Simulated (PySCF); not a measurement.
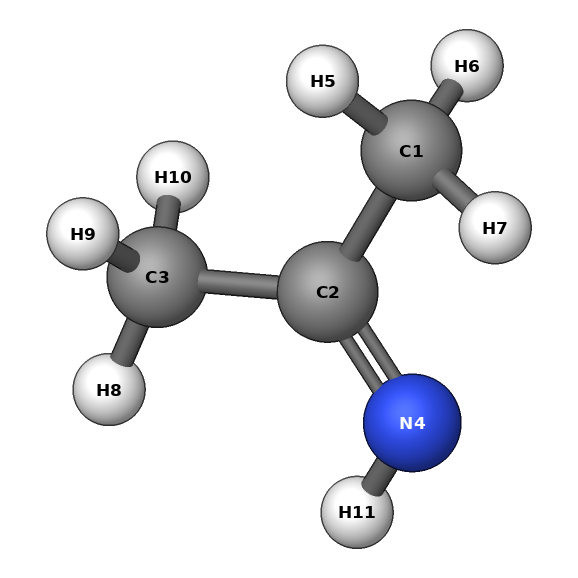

The questions are on isotropic NMR shieldings of the H atoms. Geometry: a frame of a GFN2-xTB molecular-dynamics simulation, not a minimum. Level of theory: GIAO PBE0/pcSseg-1 NMR shielding, non-relativistic, gas phase (PySCF 2.14.0).

Which H atom is the most shielded (lowest chemical shift)?

Answer. H5 (29.55 ppm).

Which H atom is the least shielded (highest chemical shift)?

Answer. H11 (20.98 ppm).

How wide is the range of H shifts?

Answer. 8.57 ppm.

List the isotropic NMR shieldings of the H atoms.

| atom | σ (ppm) |
| --- | --- |
| H5 | 29.55 |
| H6 | 29.45 |
| H7 | 27.54 |
| H8 | 29.54 |
| H9 | 29.17 |
| H10 | 29.17 |
| H11 | 20.98 |

Timing: the PBE0/pcSseg-1 NMR shielding run behind this (11 atoms in its input) needed 22 s (wall time) on one thread (processor not recorded).
